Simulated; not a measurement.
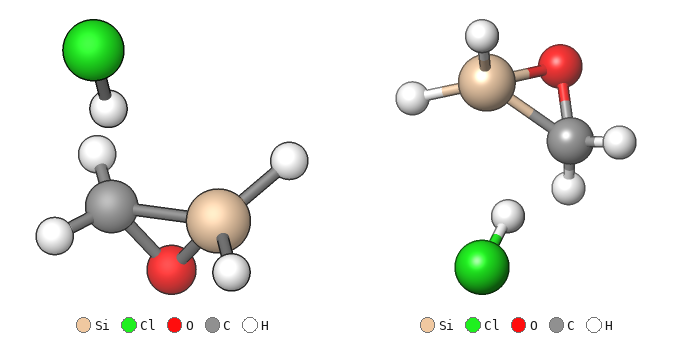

Both panels show the same species.

Computed geometry: PBE0-D4/def2-TZVP optimisation.

> Which formula does it have?

CH5ClOSi, 9 atoms: 1 carbon, 5 hydrogen, 1 chlorine, 1 oxygen and 1 silicon. Judged by distances it falls into 2 fragments: CH4OSi, HCl.

> How many atoms are distinct by symmetry?

7: 1 Si, 1 Cl, 1 O, 1 C, 1 H, 2 H, 2 H.

Time and hardware: the PBE0-D4/def2-TZVP run behind this (9 atoms in its input) took 30 s (wall time) on 4 threads of Arm Neoverse V2. The host was shared, so the time is rough. The program was a development build.
